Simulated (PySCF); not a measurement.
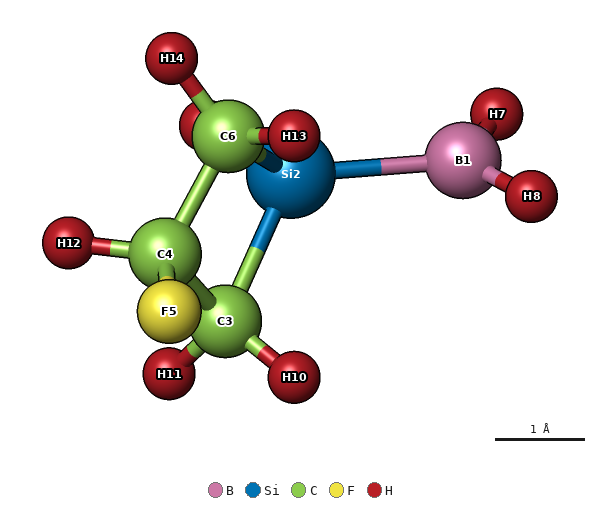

Fig. 1: The starting structure (ball-and-stick view, seen at a tilt; atoms are numbered from 1 in the order of the input). Bond lengths as drawn: B–H 1.14 to 1.18 Å, B–Si 1.97 Å, C–C 1.49 to 1.51 Å, C–F 1.41 Å, C–H 1.07 to 1.11 Å, C–Si 1.93 to 1.94 Å and H–Si 1.49 Å.

## Run report: C$_{3}$H$_{8}$BFSi, geometry relaxation

The run: geometry relaxation of C$_{3}$H$_{8}$BFSi. Method and program: PBE0-D3(BJ)/def2-SVP geometry optimisation, gas phase (PySCF 2.14.0).

It belongs to a series of runs on one base structure; here: CH2 inserted into a C-Si bond.

Input file
```
{"job": {"xc": "PBE0", "basis": "def2-SVP", "d3": "d3bj", "grid": 1, "shake": 0.01, "kind": "geom"}, "charge": 0, "multiplicity": 1}
B      2.470040     0.224010     0.598440
Si     0.619080     0.765280     0.177500
C     -0.323080    -0.083330    -1.294550
C     -1.454140    -0.385490    -0.376620
F     -1.998820    -1.667930    -0.564720
C     -0.843840    -0.185470     0.992730
H      3.266580     1.054980     0.841570
H      2.806450    -0.862570     0.606810
H      0.237650     2.203850     0.176120
H      0.165650    -1.012310    -1.590530
H     -0.568820     0.482020    -2.167820
H     -2.321960     0.293800    -0.530800
H     -0.566080    -1.142870     1.392360
H     -1.495860     0.300940     1.731750
```

The first line tells a small driver script what to run in PySCF; the rest is the geometry in Å.

Machine: 1 CPU thread, shared host.

Run as:
```bash
OMP_NUM_THREADS=1 python <driver script> task.json out
```

Output
```
step   0  E = -532.58806502  max force = 0.037064
step   1  E = -532.59753786  max force = 0.005994
step   2  E = -532.59793385  max force = 0.001946
step   3  E = -532.59815103  max force = 0.001687
step   4  E = -532.59829509  max force = 0.002395
step   5  E = -532.59838594  max force = 0.001470
step   6  E = -532.59841714  max force = 0.000813
step   7  E = -532.59843085  max force = 0.000427
optimisation converged
```

Trajectory as extended XYZ (Å, eV, eV/Å), 8 frames, from step=0 to step=7
```
14
Properties=species:S:1:pos:R:3:forces:R:3 step=0 energy=-14492.45943
B     2.4700    0.2240    0.5984   -0.6143   1.4891  -0.1082
Si    0.6191    0.7653    0.1775   -1.2806  -0.2695  -0.3639
C    -0.3231   -0.0833   -1.2946    1.1692  -0.0628   0.1966
C    -1.4541   -0.3855   -0.3766   -1.7840  -0.4718   0.1709
F    -1.9988   -1.6679   -0.5647    0.4059   0.4957   0.1305
C    -0.8438   -0.1855    0.9927   -0.2133   0.5369   0.3826
H     3.2666    1.0550    0.8416    0.6359   0.5080   0.2061
H     2.8064   -0.8626    0.6068    0.4625  -1.9059   0.0010
H     0.2377    2.2039    0.1761    0.2850   0.2271   0.0452
H     0.1656   -1.0123   -1.5905    0.2177  -0.3019  -0.0886
H    -0.5688    0.4820   -2.1678   -0.1697   0.5227  -0.9549
H    -2.3220    0.2938   -0.5308    0.3716   0.0381   0.0129
H    -0.5661   -1.1429    1.3924    0.4432  -0.8749   0.3466
H    -1.4959    0.3009    1.7317    0.0708   0.0692   0.0230
14
Properties=species:S:1:pos:R:3:forces:R:3 step=1 energy=-14492.71720
B     2.4536    0.2958    0.5968    0.0704  -0.3082  -0.0021
Si    0.5498    0.7604    0.1738   -0.0520  -0.0980  -0.0567
C    -0.3057   -0.1159   -1.3069   -0.1077   0.1698  -0.0848
C    -1.5044   -0.3596   -0.3750    0.2587   0.0247  -0.0815
F    -2.1536   -1.5487   -0.6032   -0.0338   0.0311   0.0268
C    -0.8507   -0.2519    1.0083   -0.0990  -0.0589   0.1320
H     3.2868    1.1258    0.8591    0.0644   0.0468   0.0186
H     2.8013   -0.8718    0.5943   -0.0643   0.1873  -0.0015
H     0.2881    2.2355    0.1970   -0.0925  -0.0471  -0.0119
H     0.1850   -1.0720   -1.5479    0.0494   0.0029   0.0720
H    -0.5253    0.4254   -2.2416    0.0421  -0.1164   0.0723
H    -2.2385    0.4510   -0.5030   -0.1238   0.0644  -0.0121
H    -0.5123   -1.2483    1.3436    0.1179   0.1045  -0.1056
H    -1.4729    0.1844    1.8004   -0.0298  -0.0030   0.0345
14
Properties=species:S:1:pos:R:3:forces:R:3 step=2 energy=-14492.72797
B     2.4507    0.2857    0.5968    0.0195  -0.0733  -0.0006
Si    0.5443    0.7621    0.1725    0.0655   0.0067   0.0019
C    -0.3039   -0.1107   -1.3069   -0.0614   0.0798  -0.0243
C    -1.5022   -0.3505   -0.3768    0.0800   0.0196  -0.0241
F    -2.1522   -1.5393   -0.6017   -0.0541  -0.0288  -0.0094
C    -0.8512   -0.2478    1.0089   -0.1001   0.0393   0.0853
H     3.2965    1.1065    0.8625   -0.0003   0.0045   0.0014
H     2.7850   -0.8786    0.5907   -0.0254   0.0313  -0.0028
H     0.2676    2.2326    0.1953   -0.0482  -0.0062  -0.0092
H     0.1954   -1.0662   -1.5326    0.0136  -0.0114   0.0570
H    -0.5178    0.4177   -2.2462    0.0180  -0.0505  -0.0107
H    -2.2457    0.4571   -0.5055    0.0196   0.0108   0.0096
H    -0.4904   -1.2376    1.3317    0.0650   0.0094  -0.0714
H    -1.4747    0.1789    1.8070    0.0081  -0.0313  -0.0026
14
Properties=species:S:1:pos:R:3:forces:R:3 step=3 energy=-14492.73388
B     2.4454    0.2744    0.5975   -0.0133   0.0867   0.0034
Si    0.5418    0.7690    0.1727    0.0795   0.0650   0.0293
C    -0.3012   -0.1059   -1.3047   -0.0203  -0.0086   0.0120
C    -1.5009   -0.3377   -0.3785   -0.0365  -0.0206   0.0236
F    -2.1610   -1.5229   -0.6046   -0.0269   0.0002  -0.0169
C    -0.8509   -0.2437    1.0083   -0.0491   0.0521  -0.0093
H     3.3023    1.0843    0.8667   -0.0225  -0.0189  -0.0055
H     2.7619   -0.8904    0.5874    0.0019  -0.0675  -0.0038
H     0.2506    2.2364    0.1940   -0.0039   0.0046  -0.0053
H     0.2021   -1.0651   -1.5058    0.0023  -0.0112   0.0291
H    -0.5055    0.4038   -2.2541    0.0004  -0.0106  -0.0510
H    -2.2428    0.4729   -0.5055    0.0596   0.0062   0.0111
H    -0.4672   -1.2311    1.3071    0.0184  -0.0377  -0.0198
H    -1.4734    0.1660    1.8153    0.0103  -0.0397   0.0030
14
Properties=species:S:1:pos:R:3:forces:R:3 step=4 energy=-14492.73780
B     2.4398    0.2667    0.5997   -0.0163   0.1232   0.0061
Si    0.5417    0.7776    0.1740    0.0423   0.0575   0.0295
C    -0.2977   -0.1052   -1.3014    0.0058  -0.0368   0.0200
C    -1.5016   -0.3202   -0.3801   -0.0785  -0.0613   0.0393
F    -2.1825   -1.4940   -0.6115   -0.0085   0.0250  -0.0128
C    -0.8495   -0.2434    1.0057    0.0035   0.0484  -0.0688
H     3.3090    1.0620    0.8726   -0.0247  -0.0188  -0.0063
H     2.7361   -0.9025    0.5851    0.0110  -0.0862  -0.0032
H     0.2398    2.2427    0.1924    0.0183   0.0074  -0.0017
H     0.2050   -1.0708   -1.4741   -0.0025  -0.0025   0.0086
H    -0.4901    0.3830   -2.2640   -0.0046   0.0062  -0.0485
H    -2.2311    0.5020   -0.5033    0.0627   0.0133   0.0089
H    -0.4484   -1.2324    1.2760   -0.0150  -0.0395   0.0140
H    -1.4693    0.1444    1.8246    0.0065  -0.0359   0.0150
14
Properties=species:S:1:pos:R:3:forces:R:3 step=5 energy=-14492.74027
B     2.4353    0.2602    0.6033   -0.0065   0.0756   0.0051
Si    0.5437    0.7837    0.1756   -0.0056   0.0049   0.0125
C    -0.2939   -0.1090   -1.2978    0.0128  -0.0248   0.0076
C    -1.5041   -0.2989   -0.3815   -0.0679  -0.0733   0.0245
F    -2.2185   -1.4513   -0.6217    0.0091   0.0341  -0.0019
C    -0.8474   -0.2471    1.0011    0.0313   0.0356  -0.0710
H     3.3134    1.0431    0.8795   -0.0101  -0.0094  -0.0023
H     2.7140   -0.9151    0.5850    0.0105  -0.0432  -0.0004
H     0.2365    2.2475    0.1909    0.0205   0.0054   0.0013
H     0.2032   -1.0824   -1.4422   -0.0001   0.0044  -0.0047
H    -0.4724    0.3582   -2.2742   -0.0048   0.0108  -0.0199
H    -2.2088    0.5448   -0.4987    0.0360   0.0192   0.0036
H    -0.4378   -1.2410    1.2426   -0.0260  -0.0189   0.0281
H    -1.4622    0.1172    1.8339    0.0009  -0.0204   0.0174
14
Properties=species:S:1:pos:R:3:forces:R:3 step=6 energy=-14492.74112
B     2.4362    0.2598    0.6054   -0.0006   0.0168   0.0018
Si    0.5456    0.7814    0.1760   -0.0163  -0.0217  -0.0006
C    -0.2933   -0.1130   -1.2975    0.0041  -0.0034  -0.0042
C    -1.5062   -0.2922   -0.3821   -0.0251  -0.0418   0.0045
F    -2.2368   -1.4327   -0.6262    0.0085   0.0228   0.0030
C    -0.8471   -0.2505    0.9988    0.0181   0.0181  -0.0292
H     3.3134    1.0425    0.8822   -0.0001  -0.0008   0.0007
H     2.7146   -0.9173    0.5874    0.0058  -0.0038   0.0013
H     0.2410    2.2458    0.1906    0.0083   0.0021   0.0013
H     0.1996   -1.0892   -1.4371    0.0026   0.0032  -0.0020
H    -0.4677    0.3513   -2.2768   -0.0018   0.0044   0.0005
H    -2.1962    0.5637   -0.4964    0.0096   0.0132   0.0004
H    -0.4427   -1.2482    1.2357   -0.0120  -0.0020   0.0138
H    -1.4593    0.1088    1.8358   -0.0012  -0.0071   0.0088
14
Properties=species:S:1:pos:R:3:forces:R:3 step=7 energy=-14492.74150
B     2.4384    0.2600    0.6069    0.0001  -0.0097  -0.0003
Si    0.5469    0.7764    0.1758   -0.0074  -0.0219  -0.0050
C    -0.2937   -0.1161   -1.2985   -0.0028   0.0068  -0.0060
C    -1.5076   -0.2908   -0.3827    0.0041  -0.0067  -0.0058
F    -2.2458   -1.4249   -0.6280    0.0015   0.0061   0.0027
C    -0.8478   -0.2526    0.9978    0.0002   0.0044   0.0040
H     3.3113    1.0473    0.8837    0.0038   0.0014   0.0019
H     2.7227   -0.9164    0.5905    0.0024   0.0118   0.0015
H     0.2460    2.2416    0.1906   -0.0008   0.0000   0.0003
H     0.1969   -1.0930   -1.4403    0.0018   0.0001   0.0021
H    -0.4673    0.3510   -2.2769    0.0007  -0.0012   0.0061
H    -2.1898    0.5716   -0.4959   -0.0034   0.0044  -0.0008
H    -0.4502   -1.2525    1.2375    0.0012   0.0037  -0.0014
H    -1.4588    0.1084    1.8352   -0.0013   0.0007   0.0007
```

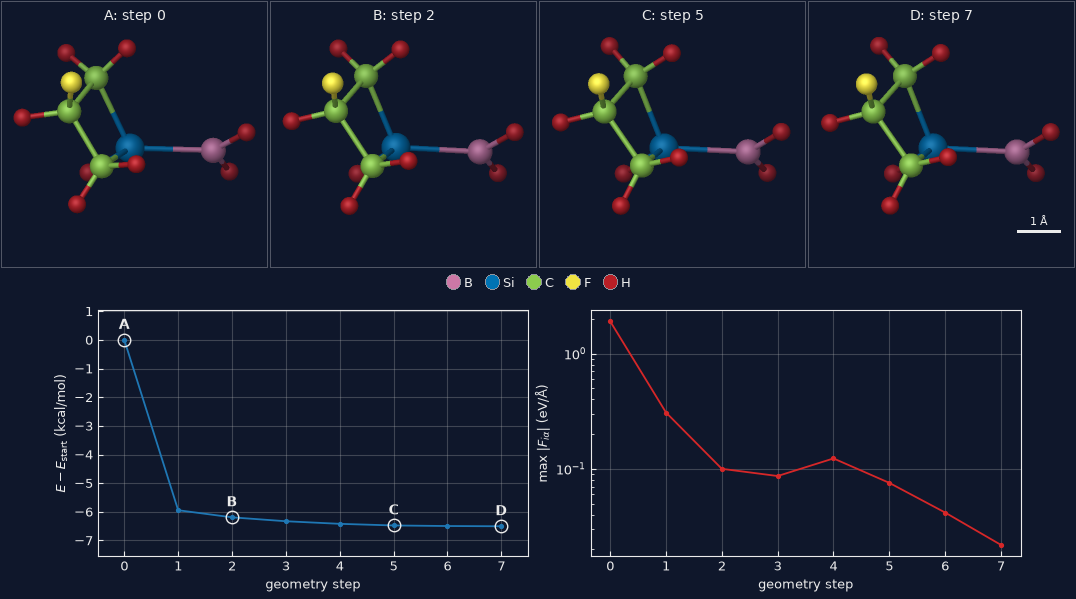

Fig. 2: Frames of the relaxation (ball-and-stick view, seen at a tilt) above the curves, on which the letters mark them (steps are counted from 0).

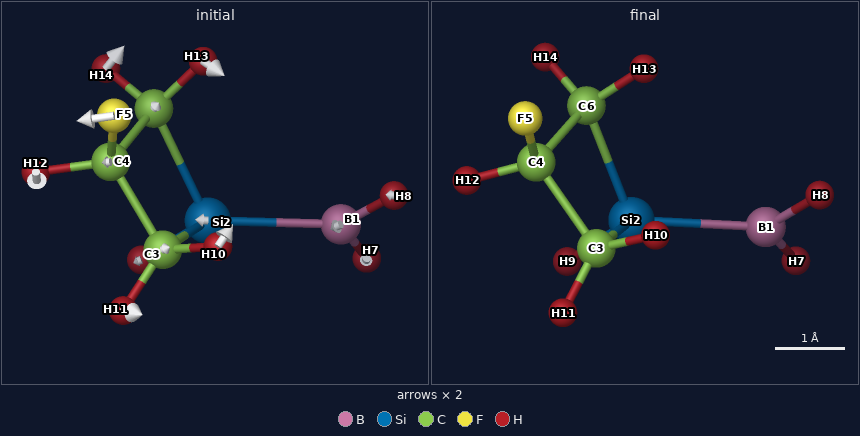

Fig. 3: Before (left) and after (right) the relaxation, at one scale (ball-and-stick view, seen at a tilt). The white arrows give the displacements, magnified 2 times. The largest move after the best rigid fit is that of F5, 0.28 Å. By element the largest moves are F 0.28 Å, H 0.25 Å, B 0.11 Å, Si 0.09 Å, C 0.07 Å. Among the contacts that change: B1–H8 1.137 → 1.210 Å, C3–C4 1.488 → 1.531 Å, B1–Si2 1.974 → 2.008 Å, B1–H7 1.176 → 1.208 Å. Among the angles that change: C6–Si2–H9 106.4° → 112.0°, Si2–B1–H7 119.0° → 124.2°, Si2–C6–H13 113.7° → 108.5°. After 7 geometry steps the energy has fallen by 6.50 kcal/mol. The largest force component goes from 1.9 to 0.022 eV/Å. (Atoms are counted from 1 in the order of the input.)

Summary

- outcome: converged
- total energy: −532.598431 hartree
- dipole moment: 1.62 D
- point group: Cs
- wall time: 42 s
- peak memory: 0.51 GiB

Hardware used: one thread of Arm Neoverse V2. The machine was shared with other jobs.
